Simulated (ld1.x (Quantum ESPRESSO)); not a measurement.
**Pseudopotential generation for lutetium: ultrasoft, PBE**

Do these settings give a usable potential? It is generated, then checked for transferability, scattering, ghosts and hardness.

Method: ld1.x (Quantum ESPRESSO) 7.5, PBE, scalar-relativistic.

## 1. Settings

Typed settings, in words:

* element: lutetium (Lu, Z = 71)
* type: ultrasoft
* frozen core: [Xe]
* valence charge: 17
* reference configuration: 4f14 5d1 6s2 6p0
* partial waves: 6s (bound): rcut 2.65, rcutus 3.15 bohr; 6s channel at 2.1 Ry: rcut 2.65, rcutus 3.15 bohr; 6p (bound, empty): rcut 3.85, rcutus 4.65 bohr; 6p channel at 0.5 Ry: rcut 3.85, rcutus 4.65 bohr; 5d (bound): rcut 2.35, rcutus 2.95 bohr; 5d channel at 2.15 Ry: rcut 2.35, rcutus 2.95 bohr; 4f (bound): rcut 0.90, rcutus 1.25 bohr; 4f channel at 1.1 Ry: rcut 0.90, rcutus 1.25 bohr
* local potential: all-electron potential smoothed inside 2.80 bohr (lloc = -1)
* core correction: Bessel-smoothed model core inside 1.05 bohr
* augmentation charge: PSQ, radius 1.00 bohr

## 2. The generation run

Contents of Lu.in:

```
 &input
   title='Lu', zed=71., rel=1, dft='PBE', iswitch=3,
   config='[Xe] 4f14 5d1 6s2 6p0',
   nld=4, rlderiv=5.05, eminld=-3.0, emaxld=5.0, deld=0.02
 /
 &inputp
   pseudotype=3, tm=.true., lloc=-1, rcloc=2.80,
   nlcc=.true., new_core_ps=.true., rcore=1.05,
   which_augfun='PSQ', rmatch_augfun=1.00,
   file_pseudopw='Lu.UPF', file_wfcaegen='ae.wfc', file_wfcncgen='nc.wfc', file_beta='beta', file_chi='chi', file_wfcusgen='us.wfc'
 /
8
6S  1  0   2.00   0.00  2.65  3.15  0.0
6S  1  0   0.00   2.10  2.65  3.15  0.0
6P  2  1   0.00   0.00  3.85  4.65  0.0
6P  2  1   0.00   0.50  3.85  4.65  0.0
5D  3  2   1.00   0.00  2.35  2.95  0.0
5D  3  2   0.00   2.15  2.35  2.95  0.0
4F  4  3  14.00   0.00  0.90  1.25  0.0
4F  4  3   0.00   1.10  0.90  1.25  0.0
 &test
   configts(1)='4f14 5d1 6s2 6p0'
 /
```

Started as:

```
$ ld1.x < Lu.in > Lu.out
```

Output in Lu.out (without the banner and most projector matrices):

```text
     Program LD1 v.7.5
     --------------------------- All-electron run ----------------------------

     Lu
     scalar relativistic calculation

     atomic number is 71.00
     dft =PBE   lsd =0 sic =0 latt =0  beta=0.20 tr2=1.0E-14
     Exchange-correlation= PBE
                           (   1   4   3   4   0   0   0)
     mesh =1271 r(mesh) = 100.71756 a.u. xmin = -7.00 dx = 0.01250
     1 Ry =  13.60569312 eV, c = 137.03599908

     n l     nl                  e(Ry)          e(Ha)          e(eV)
     1 0     1S 1( 2.00)     -4648.5360     -2324.2680    -63246.5547
     2 0     2S 1( 2.00)      -791.2845      -395.6422    -10765.9736
     2 1     2P 1( 6.00)      -696.0548      -348.0274     -9470.3078
     3 0     3S 1( 2.00)      -179.3236       -89.6618     -2439.8215
     3 1     3P 1( 6.00)      -150.7516       -75.3758     -2051.0794
     4 0     4S 1( 2.00)       -35.6988       -17.8494      -485.7065
     4 1     4P 1( 6.00)       -26.3256       -13.1628      -358.1779
     3 2     3D 1(10.00)      -116.4756       -58.2378     -1584.7315
     5 0     5S 1( 2.00)        -4.4877        -2.2439       -61.0585
     5 1     5P 1( 6.00)        -2.3270        -1.1635       -31.6611
     4 2     4D 1(10.00)       -14.1055        -7.0527      -191.9148
     4 3     4F 1(14.00)        -0.7073        -0.3537        -9.6238
     5 2     5D 1( 1.00)        -0.1286        -0.0643        -1.7493
     6 0     6S 1( 2.00)        -0.3424        -0.1712        -4.6591
     6 1     6P 1( 0.00)        -0.0988        -0.0494        -1.3448

     final scf error:  8.3E-15 reached in  37 iterations

     Etot =  -29126.697660 Ry,  -14563.348830 Ha, -396288.910042 eV

     Ekin =   31830.985536 Ry,   15915.492768 Ha,  433082.621009 eV
     Encl =  -71781.075823 Ry,  -35890.537911 Ha, -976631.289685 eV
     Eh   =   11423.681959 Ry,    5711.840979 Ha,  155427.111063 eV
     Exc  =    -600.289331 Ry,    -300.144666 Ha,   -8167.352428 eV

     normalization and overlap integrals

     s(1S/1S) =  1.000000  <r> =   0.0193  <r2> =    0.0005  r(max) =   0.0121
     s(2S/2S) =  1.000000  <r> =   0.0818  <r2> =    0.0079  r(max) =   0.0689
     s(2P/2P) =  1.000000  <r> =   0.0729  <r2> =    0.0065  r(max) =   0.0564
     s(3S/3S) =  1.000000  <r> =   0.2126  <r2> =    0.0517  r(max) =   0.1969
     s(3P/3P) =  1.000000  <r> =   0.2123  <r2> =    0.0523  r(max) =   0.1920
     s(4S/4S) =  1.000000  <r> =   0.4779  <r2> =    0.2579  r(max) =   0.4437
     s(4P/4P) =  1.000000  <r> =   0.5078  <r2> =    0.2935  r(max) =   0.4664
     s(3D/3D) =  1.000000  <r> =   0.1925  <r2> =    0.0434  r(max) =   0.1572
     s(5S/5S) =  1.000000  <r> =   1.1711  <r2> =    1.5453  r(max) =   1.0380
     s(5P/5P) =  1.000000  <r> =   1.3946  <r2> =    2.2180  r(max) =   1.1910
     s(4D/4D) =  1.000000  <r> =   0.5475  <r2> =    0.3481  r(max) =   0.4782
     s(4F/4F) =  1.000000  <r> =   0.7246  <r2> =    0.7011  r(max) =   0.4664
     s(5D/5D) =  1.000000  <r> =   2.9304  <r2> =   11.0633  r(max) =   1.8447
     s(6S/6S) =  1.000000  <r> =   3.6444  <r2> =   15.1664  r(max) =   3.0797
     s(6P/6P) =  1.000000  <r> =   5.3952  <r2> =   33.9240  r(max) =   4.2623

     ------------------------ End of All-electron run ------------------------

     --------------------- Generating US pseudopotential ---------------------

      Generating local potential from pseudized AE potential:
      Matching radius rcloc =   2.8000

      Local pseudo, rcloc= 2.822 Estimated cut-off energy=     3.03 Ry

      Computing core charge for nlcc:

       r > 1.05 : true rho core
      Core charge pseudized with two Bessel functions
      Integrated core pseudo-charge :  14.21
      Wfc-us  6S rcutus= 3.118  Estimated cut-off energy=     4.60 Ry
      Wfc-us  6S rcutus= 3.118  Estimated cut-off energy=     9.77 Ry
      Wfc-us  6P rcutus= 4.652  Estimated cut-off energy=     3.51 Ry
      Wfc-us  6P rcutus= 4.652  Estimated cut-off energy=     5.59 Ry
      Wfc-us  5D rcutus= 2.966  Estimated cut-off energy=    12.96 Ry
      Wfc-us  5D rcutus= 2.966  Estimated cut-off energy=    12.02 Ry
      Wfc-us  4F rcutus= 1.237  Estimated cut-off energy=   104.48 Ry
      Wfc-us  4F rcutus= 1.237  Estimated cut-off energy=   167.23 Ry

     Q pseudized with Bessel functions
     Expected ecutrho=     568.5717 due to l1=  3   l2=  3

     ------------------- End of pseudopotential generation -------------------

     [... the all-electron block is printed once more ...]


     Computing logarithmic derivative in   5.04597
     Computing logarithmic derivative in   5.04597
     Computing the partial wave expansion
     R is outside the sphere for l=    0 j= 0.00
     R is outside the sphere for l=    0 j= 0.00
     R is outside the sphere for l=    1 j= 0.00
     R is outside the sphere for l=    1 j= 0.00
     R is outside the sphere for l=    2 j= 0.00
     R is outside the sphere for l=    2 j= 0.00
     R is outside the sphere for l=    3 j= 0.00
     R is outside the sphere for l=    3 j= 0.00

     ---------------------- Testing the pseudopotential ----------------------

     Lu
     scalar relativistic calculation

     atomic number is 71.00   valence charge is 17.00
     dft =PBE   lsd =0 sic =0 latt =0  beta=0.20 tr2=1.0E-14
     mesh =1271 r(mesh) = 100.71756 xmin = -7.00 dx = 0.01250

     n l     nl             e AE (Ry)        e PS (Ry)    De AE-PS (Ry)
     4 3     4F   1(14.00)       -0.70733       -0.70733        0.00000
     3 2     5D   1( 1.00)       -0.12857       -0.12857        0.00000
     1 0     6S   1( 2.00)       -0.34244       -0.34244        0.00000
     2 1     6P   1( 0.00)       -0.09884       -0.09884        0.00000

     eps = 2.5E-15  iter =  6

     Etot =  -29126.697660 Ry,  -14563.348830 Ha, -396288.910042 eV
     Etotps =  -315.158112 Ry,    -157.579056 Ha,   -4287.944561 eV

     Ekin =      92.833061 Ry,      46.416530 Ha,    1263.058135 eV
     Encl =    -583.317150 Ry,    -291.658575 Ha,   -7936.434133 eV
     Ehrt =     287.380653 Ry,     143.690327 Ha,    3910.012976 eV
     Ecxc =     -69.173609 Ry,     -34.586805 Ha,    -941.154897 eV
     (Ecc =     -23.075040 Ry,     -11.537520 Ha,    -313.951913 eV)
     Epseu=     -42.881067 Ry,     -21.440534 Ha,    -583.426643 eV

     ---------------------- End of pseudopotential test ----------------------
```

It took 2.9 s on 1 thread of Neoverse-V1, shared host. (Generation and the later configuration tests together.)

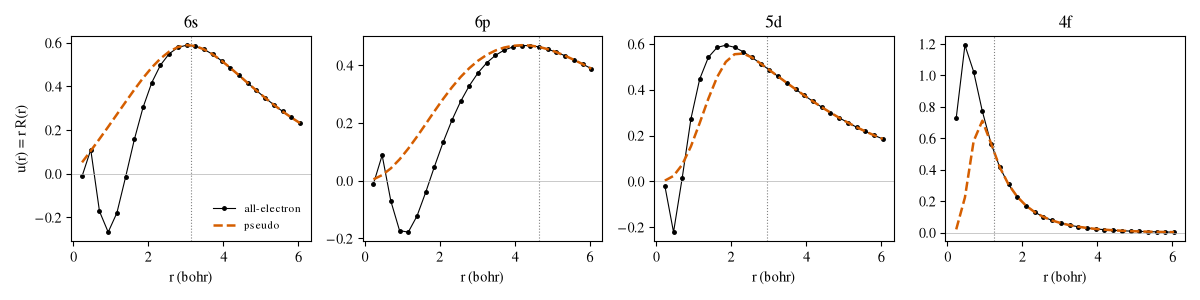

Bound waves of the atom and their pseudo partners (6s, 6p, 5d, 4f), with the matching radii dotted. The curves join 26 sampled radii, too few to resolve the innermost nodes.

[end of part 1 of 2]
